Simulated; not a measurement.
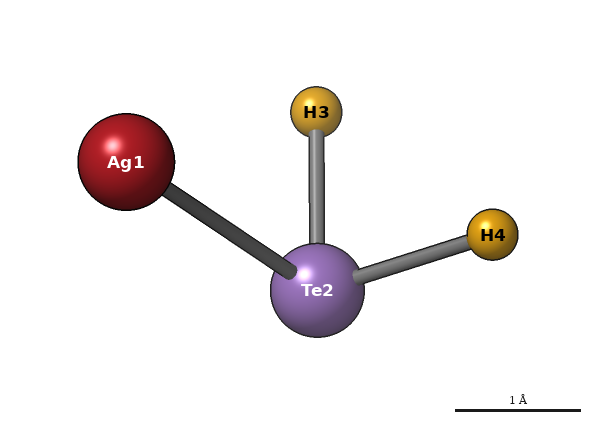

The species has charge +1 and is a spin singlet. Computed geometry: PBE0-D4/def2-TZVP optimisation.

Which atoms are bonded, and how long are the bonds?

| bond | length (Å) |
| --- | --- |
| Ag1–Te2 | 2.677 |
| Te2–H3 | 1.660 |
| Te2–H4 | 1.660 |

The PBE0-D4/def2-TZVP relaxation behind this (4 atoms in its input) took 11 s on 2 threads (processor not recorded). The program was a development build.
